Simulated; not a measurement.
## Run report: Ga2SbAs, single-point calculation

The run: single-point calculation of Ga2SbAs (R3m, 4 atoms in the cell). Method and program: DFT, PBE, dispersion d2, plane waves, PAW.

The structure was built on a prototype by a generator; it need not be a known phase. The geometry comes from this level: r2SCAN.

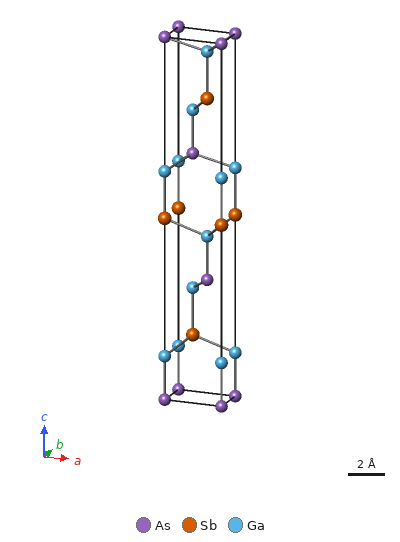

**Figure 1.** The structure as given in the input (ball-and-stick view of the cell 3 times as large as that of the calculation, set on its symmetry axes, seen slightly off an axis).

### The input
```yaml
crystal:
  lattice:
    - [2.0903020111, 1.2068364288, 6.821454356]
    - [-2.0903020111, 1.2068364288, 6.821454356]
    - [0.0, -2.4136728575, 6.821454356]
  atoms:
    - { symbol: As, position: [0.0001419711, 0.0001419711, 0.0001419711] }
    - { symbol: Sb, position: [0.5000814181, 0.5000814181, 0.5000814181] }
    - { symbol: Ga, position: [0.6297570187, 0.6297570187, 0.6297570187] }
    - { symbol: Ga, position: [0.1200195919, 0.1200195919, 0.1200195919] }
kpoints:
  mp_grid: { grid: [6, 6, 6] }
hamiltonian:
  xc: pbe
  dispersion: d2
scf:
  occupations: { method: fermi_dirac, width: 0.02 }
  n_extra_bands: 5
output:
  forces: true
  stress: true
  eigenvalues: true
```

Run as:
```bash
dft run input.yaml --threads 4 --pin off --max-ram 3686MiB --backend cpu --events-out ev --progress --plain --runs-dir out
```

### The program's output
```
Error: YAML parse error: error: line 15 column 15: hamiltonian.dispersion: `d2` is not `none`, `rvv10`, `d3bj`, `d3bjatm`, `d4` or a map `{method: …, s8: …, a1: …, a2_bohr: …}` (numbers without units, a2 in bohr) or `{method: …, functional: …}`
  --> <input>:15:15
   |
13 | hamiltonian:
14 |   xc: pbe
15 |   dispersion: d2
   |               ^ hamiltonian.dispersion: `d2` is not `none`, `rvv10`, `d3bj`, `d3bjatm`, `d4` or a map `{method: …, s8: …, a1: …, a2_bohr: …}` (numbers without units, a2 in bohr) or `{method: …, functional: …}`
16 | scf:
17 |   occupations: { method: fermi_dirac, width: 0.02 }
   |
```

### What the run reported

- outcome: refused by the program
- space group (tolerance 0.01 Å): R3m (160)
- hardware: 4 threads of Arm Neoverse N1, 16 GiB of memory available, shared host

### What went wrong

Some settings of this run were drawn to be unusual or wrong. The program refused the input: “YAML parse error: error: line 15 column 15: hamiltonian.dispersion: `d2` is not `none`, `rvv10`, `d3bj`, `d3bjatm`, `d4` or a map `{method: …, s8: …, a1: …, a2_bohr: …}` (numbers without units, a2 in bohr) or `{method: …, functional: …}` --> <input>:15:15 | 13 | hamiltonian: 14 | xc: pbe 15 | dispersion: d2 | ^ …”

The run behind this (4 atoms in its input) lasted 0.03 s of wall time on 4 threads of Arm Neoverse N1. The machine was shared with other jobs. The program was a development build.
